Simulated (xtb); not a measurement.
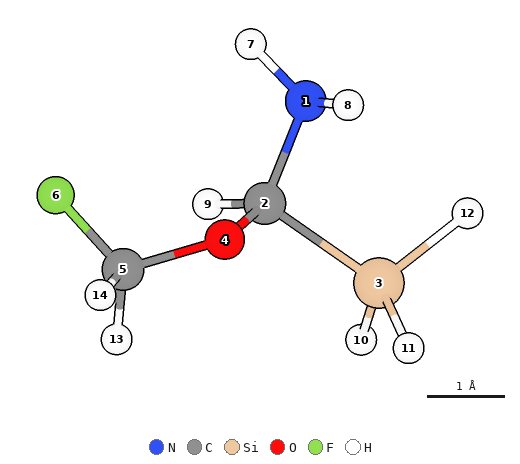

**Figure 1.** The starting structure (ball-and-stick view, seen at a tilt; atoms are numbered from 1 in the order of the input).

**Run report: C₂H₈FNOSi (charge −1), geometry relaxation (part 1 of 5)**

- system: C₂H₈FNOSi, charge −1, multiplicity 2
- method: GFN2-xTB (xtb 6.7.1 later snapshot)

Input file:
```python
from pathlib import Path
import subprocess as sp
from rdkit import Chem
from rdkit.Chem import AllChem

smiles = "NC([SiH3])OCF"
molecule = Chem.AddHs(Chem.MolFromSmiles(smiles))
params = AllChem.ETKDGv3()
params.randomSeed = 537
AllChem.EmbedMolecule(molecule, params)
Path("mol.xyz").write_text(Chem.MolToXYZBlock(molecule))

cmd = ["xtb", "mol.xyz", "--chrg", "-1", "-u", "1", "--molden", "--opt", "sloppy"]
with open("xtb.out", "w") as log:
    sp.run(cmd, stdout=log, stderr=sp.DEVNULL)
print(open("xtb.out").read())
```

File mol.xyz:
```
14

N      1.029067    1.380147   -0.289189
C      0.277038    0.136135   -0.220489
Si     1.485589   -1.121016    0.497278
O     -0.788584    0.305858    0.626513
C     -2.020087    0.018077    0.063301
F     -2.361250    0.762083   -1.021570
H      0.622146    2.076914   -0.931828
H      1.132841    1.709566    0.702617
H     -0.027974   -0.210578   -1.237913
H      1.579258   -2.335329   -0.311924
H      1.121969   -1.370165    1.896550
H      2.838887   -0.504236    0.542389
H     -2.096871   -1.072050   -0.126233
H     -2.792030    0.224594    0.857174
```

Launched with:
```bash
python job.py
```

Log:
```
* xtb version 6.7.1
   ID    Z sym.   atoms
    1    7 N      1
    2    6 C      2, 5
    3   14 Si     3
    4    8 O      4
    5    9 F      6
    6    1 H      7-14

           -------------------------------------------------
          |                Calculation Setup                |
           -------------------------------------------------

          program call               : xtb mol.xyz --chrg -1 -u 1 --molden --opt sloppy
          coordinate file            : mol.xyz
          omp threads                :                     1

           -------------------------------------------------
          |                 G F N 2 - x T B                 |
           -------------------------------------------------

      * Hamiltonian:
        H0-scaling (s, p, d)           1.850000    2.230000    2.230000
        zeta-weighting                 0.500000
      * Dispersion:
        s8                             2.700000
        a1                             0.520000
        a2                             5.000000
        s9                             5.000000
      * Repulsion:
        kExp                           1.500000    1.000000
        rExp                           1.000000
      * Coulomb:
        alpha                          2.000000
        third order                    shell-resolved
        anisotropic                    true
        a3                             3.000000
        a5                             4.000000
        cn-shift                       1.200000
        cn-exp                         4.000000
        max-rad                        5.000000

          ...................................................
          :                      SETUP                      :
          :.................................................:
          :  # basis functions                  38          :
          :  # atomic orbitals                  37          :
          :  # shells                           21          :
          :  # electrons                        39          :
          :  max. iterations                   250          :
          :  Hamiltonian                  GFN2-xTB          :
          :  restarted?                      false          :
          :  GBSA solvation                  false          :
          :  PC potential                    false          :
          :  electronic temp.          300.0000000     K    :
          :  accuracy                    1.0000000          :
          :  -> integral cutoff          0.2500000E+02      :
          :  -> integral neglect         0.1000000E-07      :
          :  -> SCF convergence          0.1000000E-05 Eh   :
          :  -> wf. convergence          0.1000000E-03 e    :
          :  Broyden damping             0.4000000          :
          :  net charge                         -1          :
          :  unpaired electrons                  1          :
          ...................................................

 iter      E             dE          RMSdq      gap      omega  full diag
   1    -21.8770006 -0.218770E+02  0.778E+00    0.28       0.0  T
   2    -21.9894640 -0.112463E+00  0.594E+00    0.33       1.0  T
   3    -21.9972053 -0.774136E-02  0.366E+00    0.53       1.0  T
   4    -21.9989116 -0.170631E-02  0.140E+00    0.71       1.0  T
   5    -21.9995452 -0.633543E-03  0.435E-01    0.77       1.0  T
   6    -21.9996918 -0.146594E-03  0.212E-01    0.77       1.0  T
   7    -21.9997416 -0.498483E-04  0.691E-02    0.78       1.0  T
   8    -21.9997454 -0.381794E-05  0.372E-02    0.78       1.0  T
   9    -21.9997465 -0.109700E-05  0.145E-02    0.78       1.8  T
  10    -21.9997466 -0.916940E-07  0.504E-03    0.78       5.3  T
  11    -21.9997466 -0.459974E-08  0.228E-03    0.78      11.7  T
  12    -21.9997466 -0.381302E-08  0.348E-04    0.78      76.8  T
  13    -21.9997466 -0.650431E-10  0.998E-05    0.78     267.9  T

   *** convergence criteria satisfied after 13 iterations ***

         #    Occupation            Energy/Eh            Energy/eV
      -------------------------------------------------------------
         1        2.0000           -0.6974971             -18.9799
       ...           ...                  ...                  ...
        14        2.0000           -0.3092527              -8.4152
        15        2.0000           -0.2796762              -7.6104
        16        2.0000           -0.2117175              -5.7611
        17        2.0000           -0.2008177              -5.4645
        18        2.0000           -0.1935252              -5.2661
        19        2.0000           -0.1607757              -4.3749
        20        1.0000            0.0546806               1.4879 (HOMO)
        21        0.0000            0.0834495               2.2708 (LUMO)
        22                          0.0938652               2.5542
        23                          0.1718741               4.6769
        24                          0.1868064               5.0833
        25                          0.2030267               5.5246
       ...                                ...                  ...
        37                          0.9401152              25.5818
      -------------------------------------------------------------
                  HL-Gap            0.0287689 Eh            0.7828 eV
             Fermi-level            0.0080088 Eh            0.2179 eV

 SCC (total)                   0 d,  0 h,  0 min,  0.011 sec
 SCC setup                      ...        0 min,  0.000 sec (  0.931%)
 Dispersion                     ...        0 min,  0.000 sec (  0.657%)
 classical contributions        ...        0 min,  0.000 sec (  0.134%)
 integral evaluation            ...        0 min,  0.001 sec ( 12.882%)
 iterations                     ...        0 min,  0.006 sec ( 56.003%)
 molecular gradient             ...        0 min,  0.003 sec ( 27.771%)
 printout                       ...        0 min,  0.000 sec (  1.471%)

         :::::::::::::::::::::::::::::::::::::::::::::::::::::
         ::                     SUMMARY                     ::
         :::::::::::::::::::::::::::::::::::::::::::::::::::::
         :: total energy             -21.852036722279 Eh    ::
         :: gradient norm              0.138461536725 Eh/a0 ::
         :: HOMO-LUMO gap              0.782841003219 eV    ::
         ::.................................................::
         :: SCC energy               -21.999727955941 Eh    ::
         :: -> isotropic ES            0.148384530416 Eh    ::
         :: -> anisotropic ES          0.005293798518 Eh    ::
         :: -> anisotropic XC         -0.019184132001 Eh    ::
         :: -> dispersion             -0.010698252118 Eh    ::
         :: repulsion energy           0.147691233662 Eh    ::
         :: add. restraining           0.000000000000 Eh    ::
         :: total charge              -1.000000000005 e     ::
         :::::::::::::::::::::::::::::::::::::::::::::::::::::

      -----------------------------------------------------------
     |                   =====================                   |
     |                        A N C O P T                        |
     |                   =====================                   |
     |               Approximate Normal Coordinate               |
     |                Rational Function Optimizer                |
      -----------------------------------------------------------

          ...................................................
          :                      SETUP                      :
          :.................................................:
          :   optimization level            sloppy          :
          :   max. optcycles                   200          :
          :   ANC micro-cycles                  20          :
          :   degrees of freedom                36          :
          :.................................................:
          :   RF solver                   davidson          :
          :   write xtbopt.log                true          :
          :   linear?                        false          :
          :   energy convergence         0.1000000E-03 Eh   :
          :   grad. convergence          0.6000000E-02 Eh/α :
          :   maximum RF displ.          1.0000000          :
          :   Hlow (freq-cutoff)         0.1000000E-01      :
          :   Hmax (freq-cutoff)         5.0000000          :
          :   S6 in model hess.         20.0000000          :
          ...................................................

generating ANC from exact Hessian ...
Using Lindh-Hessian (1995)
 Shifting diagonal of input Hessian by    8.0883364767216741E-003
 Lowest  eigenvalues of input Hessian
    0.000000    0.000000    0.000000    0.000000    0.000000    0.000000
    0.010000    0.011203    0.013578    0.016077    0.019240    0.023331
    0.023653    0.026012    0.027954    0.034919    0.040758    0.048651
 Highest eigenvalues
    1.024766    1.250751    1.321155    1.373483    1.555696    1.764464

........................................................................
.............................. CYCLE    1 ..............................
........................................................................

 iter      E             dE          RMSdq      gap      omega  full diag
   1    -21.9997466 -0.219997E+02  0.655E-05    0.78       0.0  T
   2    -21.9997466 -0.260059E-11  0.433E-05    0.78     617.5  T
   3    -21.9997466  0.603961E-13  0.170E-05    0.78    1574.1  T
     SCC iter.                  ...        0 min,  0.002 sec
     gradient                   ...        0 min,  0.003 sec
 * total energy  :   -21.8520367 Eh     change       -0.1448797E-10 Eh
   gradient norm :     0.1384612 Eh/α   predicted     0.0000000E+00 (-100.00%)
   displ. norm   :     0.5292786 α      lambda       -0.4147142E-01
   maximum displ.:     0.3379821 α      in ANC's #11, #10, #12, ...

........................................................................
.............................. CYCLE    2 ..............................
........................................................................

 iter      E             dE          RMSdq      gap      omega  full diag
   1    -22.0267601 -0.220268E+02  0.903E-01    1.78       0.0  T
   2    -22.0269386 -0.178530E-03  0.567E-01    1.78       1.0  T
   3    -22.0269541 -0.155527E-04  0.889E-02    1.77       1.0  T
   4    -22.0269670 -0.128808E-04  0.526E-02    1.77       1.0  T
   5    -22.0269702 -0.319628E-05  0.245E-02    1.77       1.1  T
   6    -22.0269704 -0.146116E-06  0.103E-02    1.77       2.6  T
   7    -22.0269704 -0.427105E-07  0.520E-03    1.77       5.1  T
   8    -22.0269704 -0.734583E-08  0.118E-03    1.77      22.7  T
   9    -22.0269704 -0.783480E-09  0.407E-04    1.77      65.7  T
  10    -22.0269704 -0.739178E-10  0.153E-04    1.77     174.3  T
     SCC iter.                  ...        0 min,  0.005 sec
     gradient                   ...        0 min,  0.003 sec
 * total energy  :   -21.8830052 Eh     change       -0.3096849E-01 Eh
   gradient norm :     0.0720221 Eh/α   predicted    -0.2654453E-01 ( -14.29%)
   displ. norm   :     0.5222996 α      lambda       -0.1972530E-01
   maximum displ.:     0.3841327 α      in ANC's #11, #9, #6, ...

........................................................................
.............................. CYCLE    3 ..............................
........................................................................

 iter      E             dE          RMSdq      gap      omega  full diag
   1    -22.0339189 -0.220339E+02  0.836E-01    2.26       0.0  T
   2    -22.0340985 -0.179617E-03  0.545E-01    2.25       1.0  T
   3    -22.0341262 -0.276590E-04  0.135E-01    2.24       1.0  T
   4    -22.0341312 -0.501393E-05  0.645E-02    2.23       1.0  T
   5    -22.0341316 -0.415450E-06  0.223E-02    2.23       1.2  T
   6    -22.0341324 -0.835437E-06  0.982E-03    2.23       2.7  T
   7    -22.0341325 -0.421047E-07  0.411E-03    2.23       6.5  T
   8    -22.0341325 -0.292279E-07  0.139E-03    2.23      19.2  T
   9    -22.0341325 -0.855529E-09  0.424E-04    2.23      63.1  T
  10    -22.0341325 -0.589786E-10  0.169E-04    2.23     158.1  T
     SCC iter.                  ...        0 min,  0.005 sec
     gradient                   ...        0 min,  0.003 sec
 * total energy  :   -21.8936543 Eh     change       -0.1064906E-01 Eh
   gradient norm :     0.0323703 Eh/α   predicted    -0.1255314E-01 (  17.88%)
   displ. norm   :     0.3153973 α      lambda       -0.3620070E-02
   maximum displ.:     0.2077363 α      in ANC's #6, #2, #7, ...

........................................................................
.............................. CYCLE    4 ..............................
........................................................................

 iter      E             dE          RMSdq      gap      omega  full diag
   1    -22.0362070 -0.220362E+02  0.594E-01    2.17       0.0  T
   2    -22.0362473 -0.403109E-04  0.424E-01    2.16       1.0  T
   3    -22.0362627 -0.153847E-04  0.815E-02    2.15       1.0  T
   4    -22.0362658 -0.309049E-05  0.433E-02    2.15       1.0  T
   5    -22.0362668 -0.994208E-06  0.194E-02    2.15       1.4  T
   6    -22.0362672 -0.386686E-06  0.779E-03    2.15       3.4  T
   7    -22.0362672 -0.338040E-07  0.326E-03    2.15       8.2  T
   8    -22.0362672 -0.865318E-08  0.139E-03    2.15      19.2  T
   9    -22.0362672 -0.580485E-09  0.314E-04    2.15      85.2  T
  10    -22.0362672 -0.389235E-10  0.975E-05    2.15     274.0  T
     SCC iter.                  ...        0 min,  0.005 sec
     gradient                   ...        0 min,  0.003 sec
 * total energy  :   -21.8965897 Eh     change       -0.2935464E-02 Eh
   gradient norm :     0.0236711 Eh/α   predicted    -0.1990085E-02 ( -32.21%)
   displ. norm   :     0.6146026 α      lambda       -0.5334961E-02
   maximum displ.:     0.3320963 α      in ANC's #6, #2, #7, ...

........................................................................
.............................. CYCLE    5 ..............................
........................................................................

 iter      E             dE          RMSdq      gap      omega  full diag
   1    -22.0384743 -0.220385E+02  0.129E+00    2.11       0.0  T
   2    -22.0386422 -0.167982E-03  0.954E-01    2.09       1.0  T
   3    -22.0387408 -0.985447E-04  0.188E-01    2.06       1.0  T
   4    -22.0387560 -0.151800E-04  0.105E-01    2.06       1.0  T
   5    -22.0387603 -0.433306E-05  0.504E-02    2.06       1.0  T
   6    -22.0387631 -0.278642E-05  0.216E-02    2.06       1.2  T
   7    -22.0387633 -0.193076E-06  0.624E-03    2.06       4.3  T
   8    -22.0387633 -0.204899E-07  0.300E-03    2.06       8.9  T
   9    -22.0387633 -0.503439E-08  0.673E-04    2.06      39.7  T
  10    -22.0387633 -0.264585E-09  0.254E-04    2.06     105.0  T
     SCC iter.                  ...        0 min,  0.005 sec
     gradient                   ...        0 min,  0.003 sec
 * total energy  :   -21.9005966 Eh     change       -0.4006834E-02 Eh
   gradient norm :     0.0229939 Eh/α   predicted    -0.3675085E-02 (  -8.28%)
   displ. norm   :     0.5883574 α      lambda       -0.3970564E-02
   maximum displ.:     0.2890176 α      in ANC's #7, #2, #8, ...
```

Run time: the xtb run behind this (14 atoms in its input) needed 0.57 s of wall time on one thread of Arm Neoverse N1. The host was shared with other jobs, which can slow a run.
